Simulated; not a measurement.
**GaN2H7O: nudged elastic band**

- system: GaN2H7O
- method: RKS PBE-D4/def2-SVP

One setting was made poor on purpose. It belongs to a series of runs on one base structure; here: band between the two ends. Figures and captions count atoms from 1; the log counts them from 0 in places.

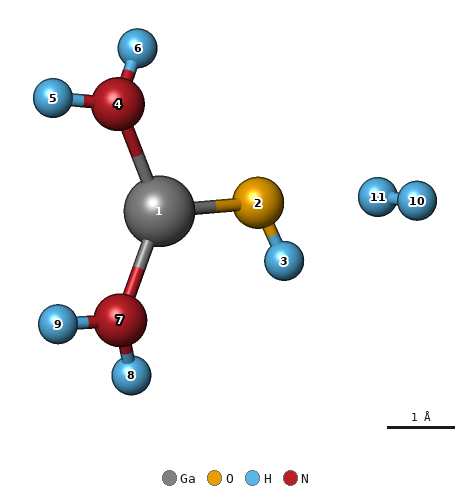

Fig. 1: The input geometry (ball-and-stick view, seen at a tilt; atoms are numbered from 1 in the order of the input). Sticks mark near contacts. Bond lengths as drawn: Ga–N 1.83 to 1.84 Å, Ga–O 1.82 Å, H–H 0.77 Å, H–N 1.02 Å and H–O 0.97 Å.

Input file
```yaml
crystal:
  periodic: [false, false, false]
  atoms:
    - { symbol: Ga, position_ang: [-0.022019, -0.230182, -0.23048] }
    - { symbol: O, position_ang: [0.094554, -0.03005, 1.570124] }
    - { symbol: H, position_ang: [-0.780607, 0.042952, 1.991229] }
    - { symbol: "N", position_ang: [1.582475, -0.113393, -1.0993] }
    - { symbol: H, position_ang: [1.69474, -0.530624, -2.025451] }
    - { symbol: H, position_ang: [2.426448, -0.262088, -0.540878] }
    - { symbol: "N", position_ang: [-1.655115, -0.240181, -1.071864] }
    - { symbol: H, position_ang: [-2.466178, -0.602546, -0.564157] }
    - { symbol: H, position_ang: [-1.698857, -0.547207, -2.047371] }
    - { symbol: H, position_ang: [-0.01342, 3.067876, 2.011019] }
    - { symbol: H, position_ang: [0.077079, 2.308043, 1.902028] }
basis:
  gaussian: { orbitals: def2-SVP }
hamiltonian:
  xc: pbe
  dispersion: d4
neb:
  order_check: false
  images: 5
  f_tol: 0.2
  max_iterations: 60
  final_atoms:
    - { symbol: Ga, position_ang: [0.19373902, 0.86862165, -0.28999114] }
    - { symbol: O, position_ang: [-0.14446064, 0.07579328, 1.7647781] }
    - { symbol: H, position_ang: [-0.98801411, -0.18734298, 1.23595282] }
    - { symbol: "N", position_ang: [1.60195407, -0.02224846, -1.09082826] }
    - { symbol: H, position_ang: [1.60342169, -1.04578844, -1.04514607] }
    - { symbol: H, position_ang: [2.54497091, 0.31087477, -0.86960336] }
    - { symbol: "N", position_ang: [-1.50292869, -0.03977223, -0.40874147] }
    - { symbol: H, position_ang: [-1.53045573, -0.85964929, -1.02761226] }
    - { symbol: H, position_ang: [-2.30142066, 0.55192537, -0.66803088] }
    - { symbol: H, position_ang: [0.19116238, 2.42847951, -0.08212603] }
    - { symbol: H, position_ang: [-0.42886823, 0.78170682, 2.37624754] }
  initial_path:
    images:
      - { positions_ang: [[-0.022019, -0.230182, -0.23048], [0.094554, -0.03005, 1.570124], [-0.780607, 0.042952, 1.991229], [1.582475, -0.113393, -1.0993], [1.69474, -0.530624, -2.025451], [2.426448, -0.262088, -0.540878], [-1.655115, -0.240181, -1.071864], [-2.466178, -0.602546, -0.564157], [-1.698857, -0.547207, -2.047371], [-0.01342, 3.067876, 2.011019], [0.077079, 2.308043, 1.902028]] }
      - { positions_ang: [[-0.01505704, -0.15302189, -0.14672319], [0.06034196, 0.03680318, 1.7647756], [-0.82702283, 0.00205142, 2.16385925], [1.61277555, -0.10280389, -1.04460452], [1.84212794, -0.69321694, -1.72096441], [2.32745115, 0.095144, -0.7884171], [-1.6598686, -0.18291535, -1.03029353], [-2.42479894, -0.69228915, -0.638341], [-1.7701969, -0.13255936, -1.91131811], [0.02047036, 2.65012747, 1.49694747], [0.07287738, 2.03528053, 1.74997854]] }
      - { positions_ang: [[-0.00809508, -0.07586179, -0.06296639], [0.02612991, 0.10365636, 1.95942719], [-0.87343866, -0.03884915, 2.3364895], [1.6430761, -0.09221479, -0.98990903], [1.98951588, -0.85580989, -1.41647781], [2.22845429, 0.452376, -1.0359562], [-1.6646222, -0.1256497, -0.98872307], [-2.38341989, -0.7820323, -0.712525], [-1.8415368, 0.28208828, -1.77526522], [0.05436071, 2.23237893, 0.98287593], [0.06867575, 1.76251806, 1.59792909]] }
      - { positions_ang: [[-0.00113313, 0.00129832, 0.02079042], [-0.00808213, 0.17050953, 2.15407879], [-0.91985449, -0.07974973, 2.50911976], [1.67337665, -0.08162568, -0.93521355], [2.13690382, -1.01840283, -1.11199122], [2.12945744, 0.809608, -1.28349531], [-1.66937581, -0.06838406, -0.9471526], [-2.34204083, -0.87177545, -0.78670899], [-1.91287671, 0.69673591, -1.63921233], [0.08825107, 1.8146304, 0.4688044], [0.06447413, 1.48975559, 1.44587963]] }
      - { positions_ang: [[0.06382426, 0.2904061, -0.08280343], [-0.05354164, 0.13893745, 2.02431189], [-0.94257437, -0.11561414, 2.08473078], [1.64956912, -0.06183327, -0.98708512], [1.95907644, -1.02753137, -1.0897095], [2.26796193, 0.64336359, -1.14553132], [-1.61389343, -0.05884678, -0.76768222], [-2.07151247, -0.8677334, -0.86701008], [-2.04239136, 0.64846573, -1.31548518], [0.12255484, 2.01924677, 0.28516092], [-0.09997332, 1.25373933, 1.75600227]] }
      - { positions_ang: [[0.12878164, 0.57951387, -0.18639729], [-0.09900114, 0.10736536, 1.894545], [-0.96529424, -0.15147856, 1.6603418], [1.62576159, -0.04204087, -1.03895669], [1.78124907, -1.0366599, -1.06742778], [2.40646642, 0.47711918, -1.00756734], [-1.55841106, -0.0493095, -0.58821185], [-1.8009841, -0.86369134, -0.94731117], [-2.17190601, 0.60019555, -0.99175803], [0.15685861, 2.22386314, 0.10151745], [-0.26442078, 1.01772308, 2.0661249]] }
      - { positions_ang: [[0.19373902, 0.86862165, -0.28999114], [-0.14446064, 0.07579328, 1.7647781], [-0.98801411, -0.18734298, 1.23595282], [1.60195407, -0.02224846, -1.09082826], [1.60342169, -1.04578844, -1.04514607], [2.54497091, 0.31087477, -0.86960336], [-1.50292869, -0.03977223, -0.40874147], [-1.53045573, -0.85964929, -1.02761226], [-2.30142066, 0.55192537, -0.66803088], [0.19116238, 2.42847951, -0.08212603], [-0.42886823, 0.78170682, 2.37624754]] }
```

Command:
```bash
dft run input.yaml --threads 2 --pin off --max-ram 3072MiB --backend cpu --events-out ev --progress --plain --runs-dir out
```

The program's output
```
Engine: dft, aarch64-unknown-linux-gnu
Functional definition: PBE
  parameter kappa = 0.804
  parameter beta = 0.06672455060314922
  exchange = pbe_x(kappa = kappa, mu = beta*pi^2/3)
  correlation = pbe_c(beta = beta)
1248 factors; their error is unknown
mean field evaluation 1: about -57473.6385 eV, gradient 1.1e2 eV
mean field evaluation 2: about -57398.0199 eV, gradient 2.0e2 eV
mean field evaluation 4: about -57493.9260 eV, gradient 2.8e1 eV
mean field evaluation 8: about -57495.5629 eV, gradient 2.1e-1 eV
mean field evaluation 16: about -57495.5094 eV, gradient 2.3e-4 eV
mean field -57495.50937720 eV, -2112.9209977560 hartree, gradient 5.3e-5 eV, S^2 0.000000; 0 other end points of the search recorded, 0 dependent functions left out
the calculation of the forces begins
reference -57495.50942014 eV, -2112.9209993341 hartree; 30, 30 occupied and 79, 79 virtual orbitals, 1248 factors
1248 factors; their error is unknown
mean field evaluation 32: about -57495.8509 eV, gradient 1.6e-3 eV
mean field -57495.85091535 eV, -2112.9335490517 hartree, gradient 4.5e-5 eV, S^2 0.000000; 0 other end points of the search recorded, 0 dependent functions left out
[... from here on the field's lines of each further geometry are left out, up to the last ...]
NEB iter   1: max|band force component| = 2.194e1 eV/Å  barrier→ = 3.6180 eV  barrier← = 3.9785 eV  Δτ_max = 0.2000 Å  (194 SCF iters)
NEB iter   2: max|band force component| = 1.577e0 eV/Å  barrier→ = 1.2366 eV  barrier← = 1.5970 eV  Δτ_max = 0.2000 Å  (172 SCF iters)
NEB iter   3: max|band force component| = 6.188e-1 eV/Å  barrier→ = 0.9381 eV  barrier← = 1.2985 eV  Δτ_max = 0.1972 Å  (163 SCF iters)
NEB iter   4: max|band force component| = 5.376e-1 eV/Å  barrier→ = 0.7640 eV  barrier← = 1.1244 eV  Δτ_max = 0.1979 Å  (153 SCF iters)
NEB iter   5: max|band force component| = 4.611e-1 eV/Å  barrier→ = 0.5702 eV  barrier← = 0.9306 eV  CI = image 3  Δτ_max = 0.1975 Å  (146 SCF iters)
NEB iter   6: max|band force component| = 7.566e-1 eV/Å  barrier→ = 0.7038 eV  barrier← = 1.0642 eV  CI = image 3  Δτ_max = 0.1001 Å  (149 SCF iters)
NEB iter   7: max|band force component| = 8.278e-1 eV/Å  barrier→ = 0.7826 eV  barrier← = 1.1430 eV  CI = image 3  Δτ_max = 0.0502 Å  (142 SCF iters)
NEB iter   8: max|band force component| = 5.261e-1 eV/Å  barrier→ = 0.8375 eV  barrier← = 1.1980 eV  CI = image 3  Δτ_max = 0.1006 Å  (145 SCF iters)
NEB iter   9: max|band force component| = 4.316e-1 eV/Å  barrier→ = 0.9191 eV  barrier← = 1.2795 eV  CI = image 3  Δτ_max = 0.0737 Å  (148 SCF iters)
the calculation of the forces begins
reference -57495.69068354 eV, -2112.9276606413 hartree; 30, 30 occupied and 79, 79 virtual orbitals, 1248 factors
1248 factors; their error is unknown
mean field evaluation 544: about -57494.6369 eV, gradient 7.5e-1 eV
mean field -57494.57985723 eV, -2112.8868385272 hartree, gradient 1.6e-5 eV, S^2 0.000000; 1 other end points of the search recorded, 0 dependent functions left out
the calculation of the forces begins
reference -57494.57989980 eV, -2112.8868400917 hartree; 30, 30 occupied and 79, 79 virtual orbitals, 1248 factors
NEB iter  10: max|band force component| = 1.642e-1 eV/Å  barrier→ = 0.9100 eV  barrier← = 1.2704 eV  CI = image 3  Δτ_max = 0.0000 Å  (285 SCF iters)
```

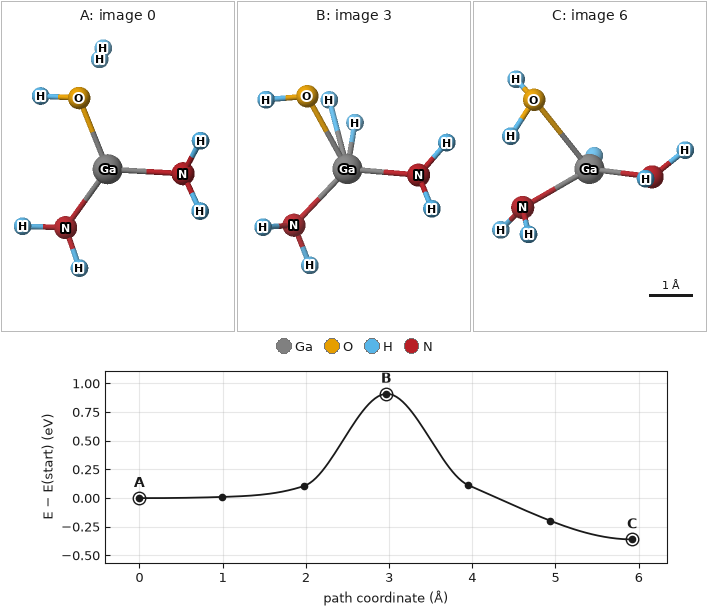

Fig. 2: Images of the last band (counted from 0; ball-and-stick, seen at a tilt) above the energy along the path; the line is a cubic interpolation that uses the forces. The highest image is number 3, 0.910 eV above the start and 1.270 eV above the end (the climbing image); the end lies 0.360 eV below the start. The path is 5.92 Å long. The band converged in 10 iterations.

```
Total energy: -57494.77526313 eV, -2112.8940195616 hartree
Atom 0 at    -0.013802     0.331473    -0.119332 Å, force    -0.038810    -0.008520     0.069986 eV/Å
Atom 1 at    -0.043527     0.170180     1.873480 Å, force     0.083522     0.152989    -0.106787 eV/Å
Atom 2 at    -0.934965    -0.015439     2.230705 Å, force    -0.016374     0.038660    -0.017363 eV/Å
Atom 3 at     1.588941     0.004735    -0.924011 Å, force    -0.025863     0.027218    -0.006375 eV/Å
Atom 4 at     1.703844    -0.634376    -1.709830 Å, force     0.018368    -0.004738     0.017114 eV/Å
Atom 5 at     2.477042     0.325113    -0.538147 Å, force     0.005851    -0.028863    -0.012122 eV/Å
Atom 6 at    -1.729054     0.039908    -0.767939 Å, force    -0.005781    -0.046596    -0.041232 eV/Å
Atom 7 at    -2.174620    -0.811289    -0.403811 Å, force     0.003624     0.030140     0.019000 eV/Å
Atom 8 at    -1.814568     0.008589    -1.790325 Å, force     0.026295     0.018410     0.015053 eV/Å
Atom 9 at     0.152958     2.033305     0.612497 Å, force    -0.045051    -0.069638     0.164109 eV/Å
Atom 10 at     0.026850     1.410402     1.431611 Å, force    -0.005780    -0.109062    -0.101384 eV/Å
Dipole moment:    -0.108990    -0.322730    -0.150763 e Å
this run last wrote the band of iteration 10 to [file]
```

The last band as extended XYZ (Å, eV, eV/Å)
```
11
Properties=species:S:1:pos:R:3:forces:R:3 image=0 energy=-57495.68523
Ga   -0.0220   -0.2302   -0.2305    0.0056   0.0003   0.0102
O     0.0946   -0.0301    1.5701   -0.0083   0.0005  -0.0056
H    -0.7806    0.0430    1.9912    0.0043  -0.0026  -0.0028
N     1.5825   -0.1134   -1.0993   -0.0004   0.0046  -0.0031
H     1.6947   -0.5306   -2.0255    0.0003  -0.0016   0.0021
H     2.4264   -0.2621   -0.5409    0.0002  -0.0021  -0.0005
N    -1.6551   -0.2402   -1.0719   -0.0097  -0.0035  -0.0071
H    -2.4662   -0.6025   -0.5642    0.0064   0.0019  -0.0060
H    -1.6989   -0.5472   -2.0474    0.0001   0.0019   0.0130
H    -0.0134    3.0679    2.0110    0.0004  -0.0226  -0.0034
H     0.0771    2.3080    1.9020    0.0012   0.0232   0.0032
11
Properties=species:S:1:pos:R:3:forces:R:3 image=1 energy=-57495.67513
Ga   -0.0493   -0.2233   -0.1189   -0.0019  -0.0052  -0.0027
O     0.0528   -0.2343    1.6932    0.0036   0.0015   0.0059
H    -0.8225   -0.1425    2.1107    0.0035   0.0007  -0.0058
N     1.5528    0.0346   -0.9638   -0.0025  -0.0105  -0.0322
H     1.6988   -0.3480   -1.9009   -0.0083   0.0107   0.0123
H     2.3945   -0.1011   -0.3986    0.0130  -0.0109   0.0127
N    -1.6838   -0.1729   -0.9556   -0.0055  -0.0003  -0.0059
H    -2.4724   -0.6629   -0.5260    0.0033   0.0012  -0.0043
H    -1.7177   -0.2930   -1.9711   -0.0020  -0.0090   0.0000
H     0.1343    2.8761    1.3643   -0.0023   0.0117   0.0108
H     0.1516    2.1300    1.5617   -0.0008   0.0102   0.0092
11
Properties=species:S:1:pos:R:3:forces:R:3 image=2 energy=-57495.57936
Ga   -0.0343   -0.0995   -0.0151    0.0545  -0.1890   0.0136
O     0.0076   -0.2205    1.8050    0.0257  -0.1145  -0.0042
H    -0.8858   -0.1123    2.1812    0.0224  -0.0269  -0.0128
N     1.5400    0.1369   -0.9350    0.0155   0.0368   0.0492
H     1.7167   -0.5025   -1.7155   -0.0362   0.0339  -0.0138
H     2.3924    0.2041   -0.3703   -0.0302  -0.0351   0.0341
N    -1.6746   -0.1045   -0.8295   -0.0177   0.0557  -0.0299
H    -2.4130   -0.7069   -0.4642   -0.0782  -0.0179   0.0057
H    -1.7439   -0.0283   -1.8458    0.0060  -0.0420  -0.0340
H     0.1919    2.4304    0.7769    0.0063   0.1347   0.0176
H     0.1422    1.8658    1.3074    0.0321   0.1643  -0.0255
11
Properties=species:S:1:pos:R:3:forces:R:3 image=3 energy=-57494.77522
Ga   -0.0138    0.3315   -0.1193   -0.0388  -0.0085   0.0700
O    -0.0435    0.1702    1.8735    0.0835   0.1530  -0.1068
H    -0.9350   -0.0154    2.2307   -0.0164   0.0387  -0.0174
N     1.5889    0.0047   -0.9240   -0.0259   0.0272  -0.0064
H     1.7038   -0.6344   -1.7098    0.0184  -0.0047   0.0171
H     2.4770    0.3251   -0.5381    0.0059  -0.0289  -0.0121
N    -1.7291    0.0399   -0.7679   -0.0058  -0.0466  -0.0412
H    -2.1746   -0.8113   -0.4038    0.0036   0.0301   0.0190
H    -1.8146    0.0086   -1.7903    0.0263   0.0184   0.0151
H     0.1530    2.0333    0.6125   -0.0451  -0.0696   0.1641
H     0.0268    1.4104    1.4316   -0.0058  -0.1091  -0.1014
11
Properties=species:S:1:pos:R:3:forces:R:3 image=4 energy=-57495.57207
Ga    0.0313    0.6676   -0.2740    0.0204   0.1308  -0.0523
O    -0.0874    0.1364    1.9265   -0.0373  -0.0026   0.0173
H    -1.0366   -0.0359    2.0964   -0.0148   0.0108  -0.0661
N     1.5719    0.0120   -1.0289    0.0246  -0.0092  -0.0290
H     1.6478   -0.8511   -1.5671   -0.0289  -0.0825   0.0596
H     2.4881    0.3282   -0.7045    0.0035   0.0020  -0.0505
N    -1.7082    0.0614   -0.6784   -0.0043  -0.0182   0.0512
H    -1.8627   -0.9434   -0.5249    0.1214  -0.0576  -0.0509
H    -1.9586    0.2239   -1.6629   -0.0559   0.0631   0.0409
H     0.1777    2.1450    0.3322   -0.0056   0.0331  -0.1189
H    -0.0243    1.1185    1.9805   -0.0230  -0.0697   0.1988
11
Properties=species:S:1:pos:R:3:forces:R:3 image=5 energy=-57495.88223
Ga    0.1147    0.7657   -0.2796    0.0485   0.0298  -0.0182
O    -0.1476    0.0935    1.8648    0.0094   0.0117  -0.0184
H    -1.0956   -0.0368    1.6024   -0.0559  -0.0051  -0.1623
N     1.5923    0.0119   -1.0832    0.0048  -0.0036  -0.0069
H     1.6032   -0.9613   -1.3951   -0.0103  -0.0357   0.0557
H     2.5266    0.2914   -0.7740    0.0049  -0.0146  -0.0237
N    -1.6093   -0.0104   -0.4886    0.0316  -0.0477   0.0777
H    -1.5989   -1.0069   -0.7425    0.0777  -0.0223  -0.0581
H    -2.1811    0.4434   -1.2132   -0.0661   0.0656   0.1366
H     0.1789    2.2893    0.1337   -0.0075   0.0504  -0.0710
H    -0.1440    0.9829    2.2703   -0.0372  -0.0284   0.0885
11
Properties=species:S:1:pos:R:3:forces:R:3 image=6 energy=-57496.04567
Ga    0.1937    0.8686   -0.2900   -0.0034   0.0110  -0.0054
O    -0.1445    0.0758    1.7648    0.0067   0.0030  -0.0014
H    -0.9880   -0.1873    1.2360   -0.0100  -0.0025  -0.0083
N     1.6020   -0.0222   -1.0908   -0.0011   0.0073   0.0044
H     1.6034   -1.0458   -1.0451   -0.0007  -0.0055  -0.0025
H     2.5450    0.3109   -0.8696    0.0041  -0.0053   0.0021
N    -1.5029   -0.0398   -0.4087   -0.0006  -0.0052   0.0055
H    -1.5305   -0.8596   -1.0276    0.0024   0.0022  -0.0016
H    -2.3014    0.5519   -0.6680    0.0013  -0.0016   0.0037
H     0.1912    2.4285   -0.0821   -0.0009  -0.0058   0.0018
H    -0.4289    0.7817    2.3762    0.0021   0.0026   0.0018
```

Summary

| quantity | value |
| --- | --- |
| outcome | converged |
| barrier, forward | 0.910 eV |
| barrier, backward | 1.270 eV |
| hardware | 2 threads of Arm Neoverse N1, 24 GiB of memory available, shared host |
| wall time | 2.8 min (CPU time 5.4 min) |
| peak memory | 0.15 GiB |

Remarks

A deliberately poor setting: loose force. The order of the saddle point was not checked.
